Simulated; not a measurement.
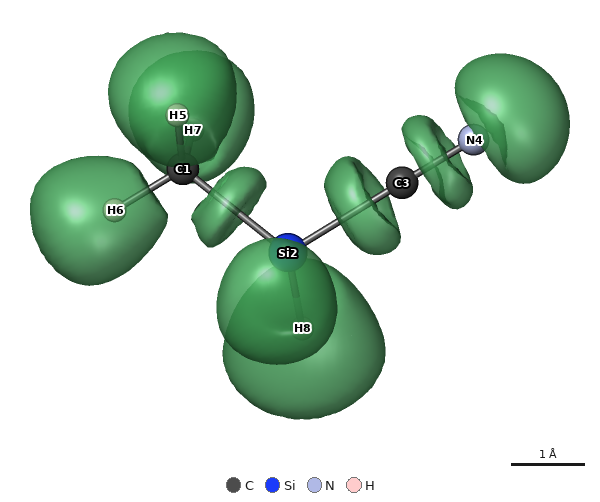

The picture shows: C$_{2}$H$_{4}$NSi (SMILES C[SiH]C#N) (doublet). Isosurface of the ELF at 0.8 (green), seen at a tilt. Core shells and regions of very low density are left out.

The calculation used UKS PBE0-D4/def2-SVP.

```yaml
atoms:
  - { symbol: C, position_ang: [-0.6469, 0.9230, -0.3591] }
  - { symbol: Si, position_ang: [0.0642, -0.2897, 0.8777] }
  - { symbol: C, position_ang: [1.5009, -1.1910, 0.1452] }
  - { symbol: N, position_ang: [2.4568, -1.7070, -0.2696] }
  - { symbol: H, position_ang: [0.1243, 1.6334, -0.6908] }
  - { symbol: H, position_ang: [-1.4745, 1.4903, 0.0918] }
  - { symbol: H, position_ang: [-1.0295, 0.3857, -1.2420] }
  - { symbol: H, position_ang: [-0.9031, -1.3016, 1.3909] }
```

Identify the bonds, lone pairs and shells in this picture.

The surface consists of one region between bonded C–N atoms (shared pairs), two regions between bonded C–Si atoms (shared pairs), four regions around hydrogen nuclei, one lobe on N, pointing away from the bonds (non-bonding electrons) and one lobe on Si, pointing away from the bonds (non-bonding electrons).

Values along some short contacts:
C–N (1.16 Å): the ELF peaks at about 0.85 between the atoms (a short, multiple covalent bond). C–Si (1.85 Å): the ELF peaks at about 0.95 between the atoms (a covalent bond).

Run time: the PBE0-D4/def2-SVP relaxation behind this (8 atoms in its input) took 13 s on 2 threads of AMD EPYC 7R43 (Zen 3), with a peak memory of 0.22 GiB. Command: `dft run input.yaml --threads 2 --pin off --max-ram 3072MiB --backend cpu --events-out ev --progress --plain --runs-dir out`. The host was shared with other jobs. The program was a development build.
